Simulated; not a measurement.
# The band structure of GeS₂

A single layer of GeS₂ with a hexagonal cell, 2.8 Å from its lowest to its highest nuclei, with a = 3.368 Å in the plane. These bands were taken from an LDA calculation by the program (a plane-wave cutoff of 420 eV and 6 × 6 × 1 k-points). Dots are the computed points. Zero is the top of the valence band.

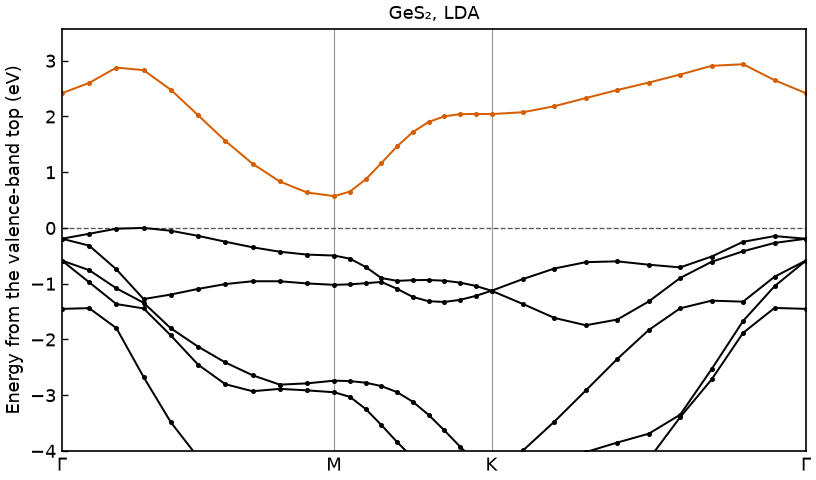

Along this path the valence-band top lies between Γ and M (about 30 % of the way from Γ) and the conduction-band bottom at M. The gap between them is 0.57 eV and indirect; the smallest vertical gap is 1.07 eV, at M. Gaps from LDA tend to fall short of measured ones, often by a third or more. Spin–orbit coupling isn't included.

| point | highest filled (eV) | lowest empty (eV) | difference (eV) |
| --- | --- | --- | --- |
| Γ | −0.19 | 2.42 | 2.61 |
| M | −0.50 | 0.57 | 1.07 |
| K | −1.13 | 2.04 | 3.17 |

Run time: 2 s on 4 threads of Arm Neoverse V1, shared host (SCF and bands, LDA, GeS2, 3 atoms, k-mesh 6×6×1, cutoff 420 eV).
